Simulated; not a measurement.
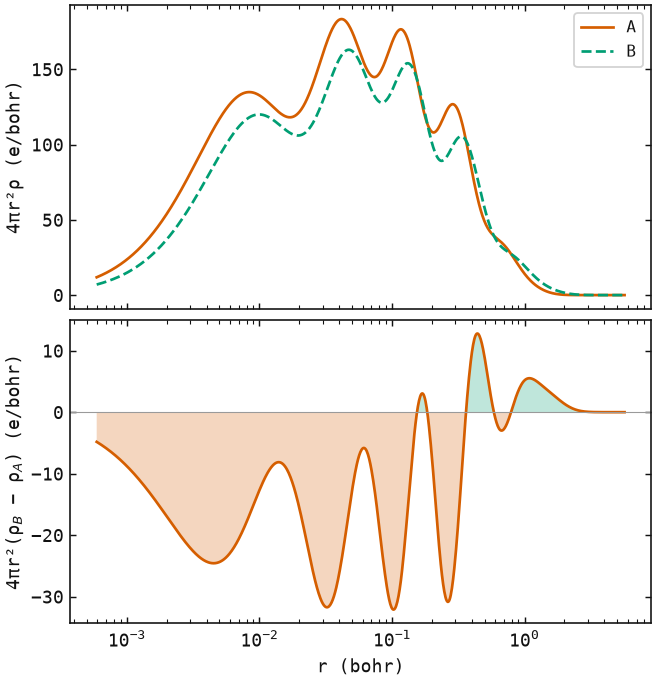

Two nuclei with the same 77 electrons, [Xe] 4f14 5d7 6s2 (high spin), were computed: At⁸⁺; Np¹⁶⁺. Method: scalar-relativistic Kohn-Sham, LDA (Slater exchange, Perdew-Wang correlation), spin-polarised, spherical densities, point nucleus; computed with the in-house radial solver.

The plot shows both radial densities and the radial density of run B less that of run A; on the logarithmic r axis, areas aren't charges.

Which run is A and which is B? Where does the charge move?

Answer. A is Np¹⁶⁺; B is At⁸⁺. B holds 6.5 electrons more than A where the difference is positive (most at r = 0.44 bohr) and 6.5 electrons fewer where it is negative (most at r = 0.10 bohr), with no net change. The larger nuclear charge draws every shell in.

Of two timed runs behind this, the shorter took 0.42 s of wall time and the longer 0.43 s, on one thread (processor not recorded).
